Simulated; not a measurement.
# KLuSe₂: zone-centre modes as displacements

KLuSe₂ (space group P4̄m2, No. 115). Drawn is one of the zone-centre modes. The arrows give direction and relative size of each atom's displacement. Modes computed with PBEsol by linear response (a plane-wave cutoff of 420 eV and 6 × 6 × 4 k-points), at the computed lattice constants.

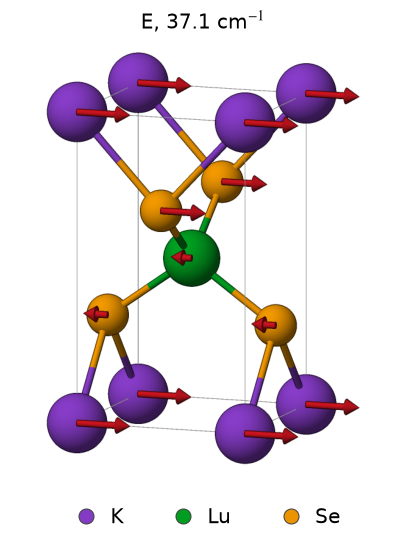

The E mode at 37.1 cm⁻¹ is twofold, so the motion can also point elsewhere; in it Se has 52 % of the kinetic energy.

The structure was drawn up for calculations; no measured crystal of this kind stands behind it.

Measured cost: 2.4 min on 2 threads of Intel Xeon 6975P-C (Granite Rapids), shared host (DFPT phonons, PBEsol, KLuSe2, 4 atoms, k-mesh 6×6×4, cutoff 420 eV).
